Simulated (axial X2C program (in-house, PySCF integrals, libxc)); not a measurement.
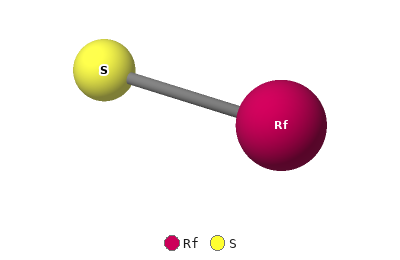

Fig. 1: The molecule at the reference distance of 2.222 Å.

Relativistic diatomic calculation, with input and output: RfS

- system: RfS, single determinant with M_S = 0 and |Λ| = 0.
- method: PBE0, spin-free X2C-1e, Rf dyall-cv3z, S dyall-av3z (cores contracted) (axial X2C program (in-house, PySCF integrals, libxc))

The input:
```
{"zs": [104, 16], "q": 0, "bas": ["dyall-cv3z", "dyall-av3z"], "levels": ["PBE0", "HF", "r2SCAN"], "cc": true, "r0": 2.34, "thr": -1.0, "nmax": 90, "npts": 10, "nst": 2, "ntry": 6}
```

The line is the task of a batch: nuclear charges, charge, bases, the levels to run, a first guess of the distance and further settings. This report covers PBE0 without spin-orbit coupling. The log is that of the reference distance 2.222 Å, started from orbitals converged before.

Hardware: 1 thread of AMD EPYC (Zen 3), 24 GiB of memory available, shared host.

Launched within a batch (the task file carries these settings):
```bash
python <driver script> task.json out
```

Output:
```
spin-free X2C-1e  PBE0
basis functions 284  fitting functions 1280  grid points 5079
iter        total energy     max residual
   1     -38928.614171274     4.74e-05
   2     -38928.614171308     1.56e-05
   3     -38928.614171317     1.20e-05
converged
one-electron -53409.30990533  Coulomb 14726.73379609  exact exchange -157.60752517  xc functional -484.71806119  nuclear repulsion 396.28752429
```

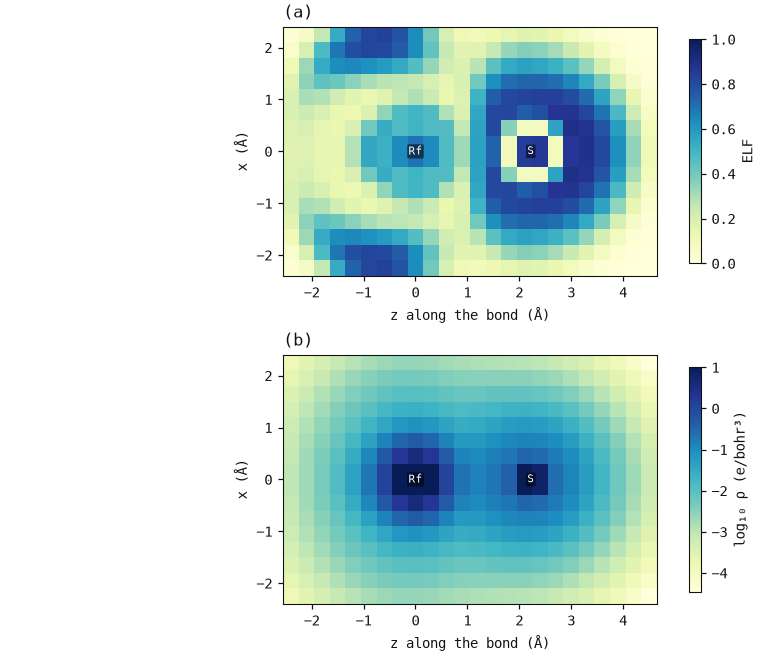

Fig. 2: (a) electron localisation function; (b) electron density on a logarithmic scale, in a plane that holds the axis, at 2.22 Å, on points 0.3 Å apart (one half computed, the other mirrored); the structure near the nuclei is finer than these points.

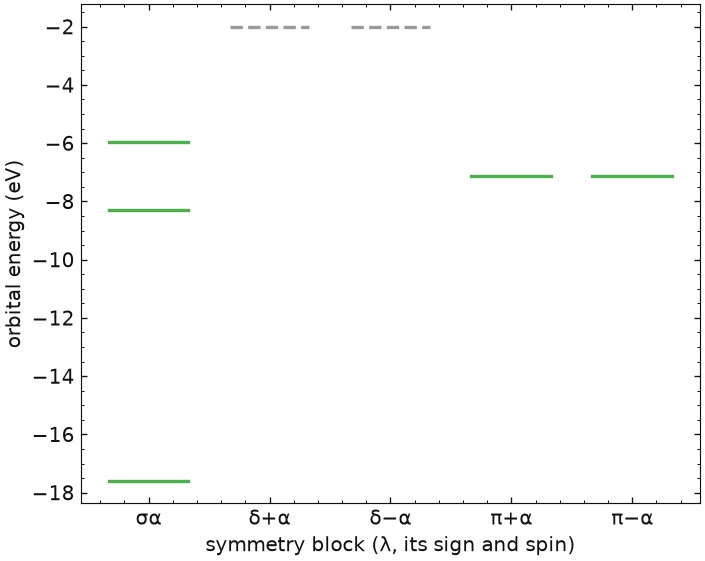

Fig. 3: Orbital energies near the frontier at 2.22 Å, filled (solid) and empty (dashed); a label such as π−α means λ = −1 and α spin, and the β levels equal the α ones. The highest filled orbital (σα; 39 % Rf s, 31 % Rf d) lies at −5.97 eV, the lowest empty one (δ−α; 96 % Rf d, 3 % S d) at −2.01 eV.

What the run reported:

| quantity | value |
| --- | --- |
| outcome | not converged in a step after the SCF shown |
| wall time | 10 s |
| peak memory | 0.71 GiB |

Diagnosis:

The SCF whose log is shown converged, but a later step did not. The run therefore gave no full result.
